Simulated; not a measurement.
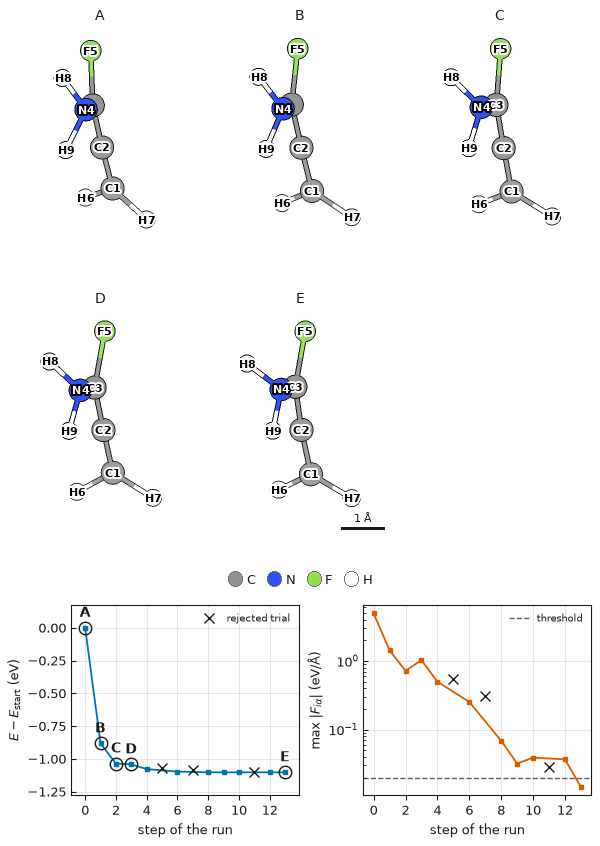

Frames of a relaxation of C$_{3}$H$_{4}$FN, marked on the history of the run. The picture is a ball-and-stick view, seen from a free direction.

The run prepares the start of a later molecular dynamics calculation, from a guessed geometry.

Method: RKS revPBE-D4/6-31G*. Set-up: no spin polarisation; force threshold 0.02 eV/Å; at most 40 steps.

What happens along the run?

The largest move after the best rigid fit is that of H8, 0.38 Å. Largest moves by element: H 0.38 Å, F 0.36 Å, N 0.16 Å, C 0.11 Å. Near-neighbour distances that change, for instance: C3–N4 1.308 → 1.405 Å, C1–C2 1.245 → 1.318 Å, N4–H9 1.081 → 1.022 Å, C2–C3 1.276 → 1.323 Å. Among the angles between lasting bonds that change: N4–C3–F5 115.6° → 110.9°, C1–C2–C3 178.5° → 175.4°, C2–C3–N4 125.0° → 128.0°. Among other motions, groups turn about C3–N4 by about 30°. The energy falls by 1.102 eV in 10 accepted moves (13 points after the start). The largest force component goes from 4.9 to 0.015 eV/Å. The line search rejected the trial steps at points 5, 7, 11 of the run, counted from 0. The run took of the order of 30 core-seconds on a shared host. From step 0 to 1: H7 moves most (0.19 Å), energy −0.881 eV. From step 1 to 2: H8 moves most (0.20 Å), energy −0.153 eV. From step 2 to 3: H6 moves most (0.15 Å), energy −0.007 eV. From step 3 to 13: H6 moves most (0.10 Å), energy −0.060 eV.

| step | E − E(0), eV | largest force component, eV/Å | note |
| --- | --- | --- | --- |
| 0 | 0.0000 | 4.9130 |  |
| 1 | -0.8814 | 1.4231 |  |
| 2 | -1.0349 | 0.7151 |  |
| 3 | -1.0417 | 1.0266 |  |
| 4 | -1.0775 | 0.4977 |  |
| 5 | -1.0667 | 0.5438 | rejected |
| 6 | -1.0961 | 0.2525 |  |
| 7 | -1.0805 | 0.3112 | rejected |
| 8 | -1.1017 | 0.0687 |  |
| 9 | -1.1019 | 0.0319 |  |
| 10 | -1.1020 | 0.0391 |  |
| 11 | -1.1018 | 0.0280 | rejected |
| 12 | -1.1020 | 0.0368 |  |
| 13 | -1.1021 | 0.0147 |  |
